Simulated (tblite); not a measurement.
```xyz
11
charge 0, multiplicity 2
C    -2.0904    0.2259    0.3262
O    -0.7009    0.2330    0.3120
Si    0.3207   -0.6456   -0.6042
C     2.0021   -0.0541    0.0623
Br    3.3652   -0.6053   -1.2149
H    -2.4959    0.2505   -0.6876
H    -2.4293    1.1070    0.8720
H    -2.4604   -0.6717    0.8276
H     0.1479   -0.3803   -2.0326
H     2.2847   -0.4880    1.0178
H     2.0617    1.0313    0.1353
```

Work out the structure from the coordinates.

The molecule is C2H6BrOSi. As SMILES it reads `CO[SiH]CBr`. It has no ring. Among its groups: C–Br bond, Si–H bond, Si–O bond. The point group is C1. It is an open-shell species. Coordination: 2 C tetrahedral; 1 O bent; 1 Si trigonal pyramidal.

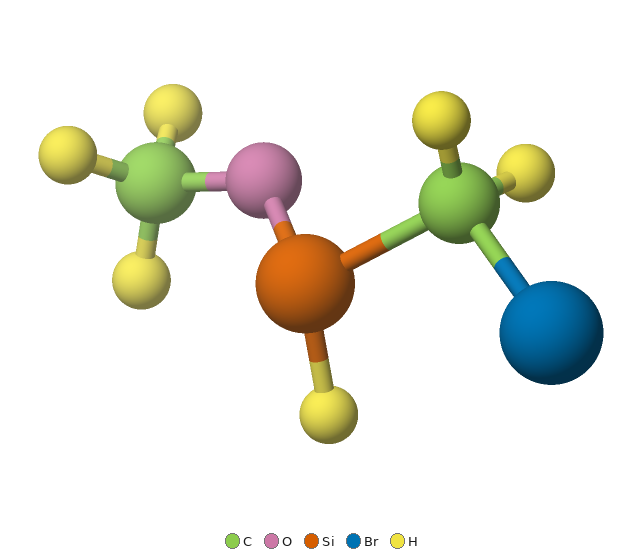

Source: calculation with tblite.

Run time: the GFN2-xTB harmonic vibrations run behind this (11 atoms in its input) took 0.28 s (wall time) on one thread of Arm Neoverse V1, with a peak memory of 0.17 GiB. The host was shared, so the time is rough.
